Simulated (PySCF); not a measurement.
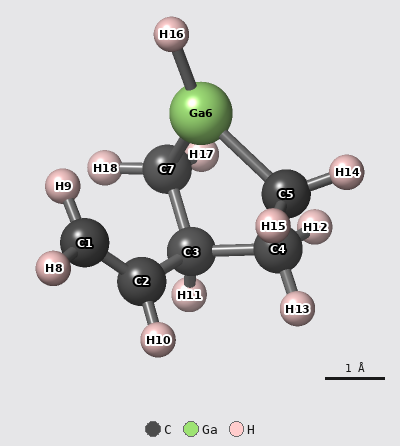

*The structure (ball-and-stick view, seen at a tilt; atoms are numbered from 1 in the order of the input). Sticks mark near contacts.*

NMR shielding calculation of C6H11Ga

System: C6H11Ga.
Method: GIAO CAM-B3LYP/6-31G NMR shielding, non-relativistic, gas phase (PySCF 2.14.0).

The geometry comes from this level: GFN2-xTB. It belongs to a series of runs on one base structure; here: CAM-B3LYP/6-31G; grid level 3; aux def2-qzvpp-jkfit. Figures and captions count atoms from 1; the log counts them from 0 in places.

The input
```
{"job": {"kind": "nmr", "xc": "CAM-B3LYP", "basis": "6-31G", "pop": true, "grid": 3, "scf": {"aux": "def2-qzvpp-jkfit"}}, "charge": 0, "multiplicity": 1}
C     -1.890537     0.688099     0.724030
C     -1.433188    -0.337098     0.019357
C     -0.297535    -0.313678    -0.954568
C      0.806723    -1.255118    -0.391155
C      1.294273    -0.782924     0.986372
Ga     1.051993     1.234849     0.731511
C      0.289450     1.086379    -1.159197
H     -2.694762     0.568403     1.432998
H     -1.555291     1.707365     0.567034
H     -1.863027    -1.320524     0.175601
H     -0.644768    -0.744168    -1.902748
H      1.640575    -1.242570    -1.098706
H      0.419969    -2.276836    -0.350791
H      2.307671    -1.144530     1.178237
H      0.654867    -1.188283     1.777453
H      1.357324     2.486816     1.684392
H      1.030565     1.044993    -1.964061
H     -0.483060     1.795143    -1.467417
```

The first line tells a small driver script what to run in PySCF; the rest is the geometry in Å.

Command:
```bash
OMP_NUM_THREADS=1 python <driver script> task.json out
```

Log
```
final grid: 213504 points
cycle   1  E = -2159.5915097022  dE =  4.478e-01  |g| = 4.101e-01  |ddm| = 3.798e+00
cycle   2  E = -2159.6025208912  dE = -1.101e-02  |g| = 3.843e-01  |ddm| = 8.012e-01
cycle   3  E = -2159.6412047279  dE = -3.868e-02  |g| = 3.499e-02  |ddm| = 4.164e-01
cycle   4  E = -2159.6414618309  dE = -2.571e-04  |g| = 2.087e-02  |ddm| = 5.847e-02
cycle   5  E = -2159.6415586943  dE = -9.686e-05  |g| = 3.760e-03  |ddm| = 2.118e-02
cycle   6  E = -2159.6415624620  dE = -3.768e-06  |g| = 1.259e-03  |ddm| = 5.591e-03
cycle   7  E = -2159.6415629537  dE = -4.917e-07  |g| = 2.414e-04  |ddm| = 1.945e-03
cycle   8  E = -2159.6415629734  dE = -1.967e-08  |g| = 9.834e-05  |ddm| = 5.375e-04
cycle   9  E = -2159.6415629758  dE = -2.366e-09  |g| = 2.004e-05  |ddm| = 1.295e-04
cycle  10  E = -2159.6415629760  dE = -2.374e-10  |g| = 3.770e-06  |ddm| = 5.600e-05
converged SCF energy = -2159.6415629760

GIAO shielding tensors (ppm)
atom      isotropic    diamagn.    paramagn.     s11        s22        s33       span
  0 C       93.918     257.737    -163.820     -9.698    102.865    188.587    198.285
  1 C       48.768     252.499    -203.731    -61.281     38.168    169.418    230.699
  2 C      159.216     242.653     -83.437    138.296    161.485    177.865     39.569
  3 C      166.750     243.320     -76.570    157.296    160.534    182.420     25.123
  4 C      185.785     243.786     -58.000    175.663    186.585    195.108     19.445
  5 Ga    1498.251    2632.063   -1133.813   1415.171   1442.567   1637.014    221.843
  6 C      177.361     245.411     -68.050    161.168    177.503    193.411     32.243
  7 H       27.898      29.949      -2.050     25.375     26.584     31.735      6.360
  8 H       27.952      33.227      -5.275     24.286     25.513     34.058      9.772
  9 H       26.278      30.868      -4.590     23.420     25.821     29.594      6.173
 10 H       29.851      30.992      -1.141     25.103     27.428     37.023     11.919
 11 H       31.368      31.731      -0.363     26.747     29.441     37.916     11.169
 12 H       30.846      31.192      -0.346     25.594     29.109     37.834     12.240
 13 H       32.295      30.200       2.095     26.846     29.489     40.550     13.705
 14 H       32.351      30.065       2.286     27.498     29.534     40.021     12.523
 15 H       24.706      28.122      -3.416     17.939     21.299     34.879     16.940
 16 H       32.344      31.033       1.311     27.172     29.568     40.292     13.121
 17 H       31.846      31.275       0.572     27.122     29.637     38.779     11.657
```

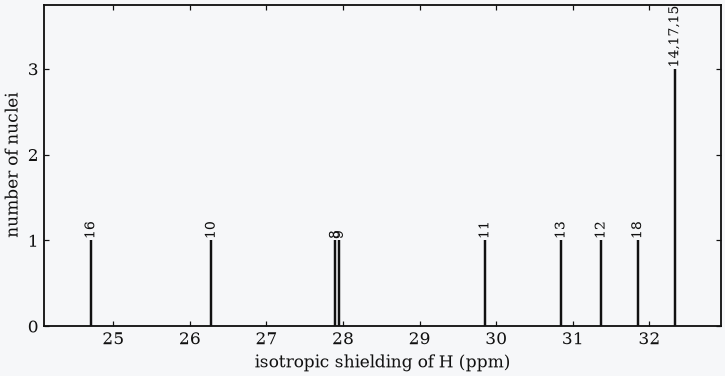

*Isotropic shieldings of the hydrogen nuclei in this fixed geometry, labelled by atom number; shielding grows to the right, so chemical shift grows to the left.*

The least shielded is H16 (24.7 ppm), the most shielded H15 (32.4 ppm).

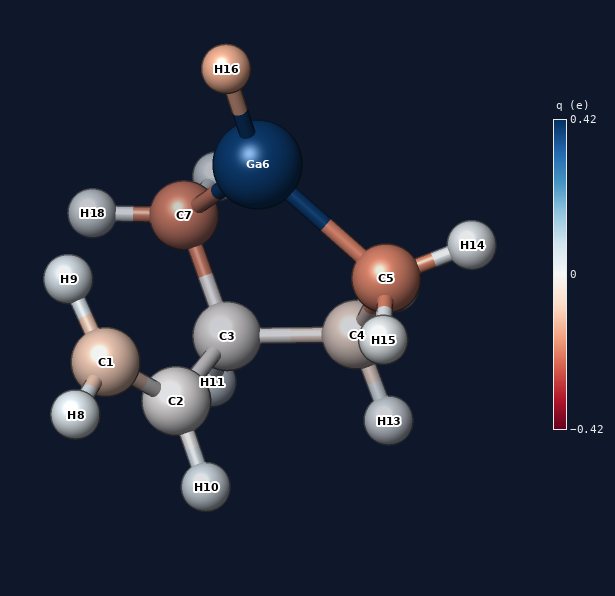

*Hirshfeld charges, as the colour of each atom (ball-and-stick view, seen at a tilt; atoms are numbered from 1 in the order of the input).*

By element: C −0.20 to −0.01, Ga +0.40 and H −0.14 to +0.05 e.

Summary

| quantity | value |
| --- | --- |
| outcome | converged |
| total energy | −2159.641563 hartree |
| HOMO | −7.91 eV |
| LUMO | 0.26 eV |
| dipole moment | 0.96 D |
| isotropic shielding, C | 48.8 to 185.8 ppm |
| isotropic shielding, Ga | 1498.3 ppm |
| isotropic shielding, H | 24.7 to 32.4 ppm |
| hardware | 1 CPU thread, shared host |
| wall time | 42 s |
| peak memory | 0.64 GiB |

Remarks

Settings chosen away from the usual ones: CAM-B3LYP/6-31G; grid level 3; aux def2-qzvpp-jkfit. Spin–orbit coupling is left out, which matters for the heavy atoms.

Hardware used: one thread of Arm Neoverse N1. The machine was shared with other jobs.
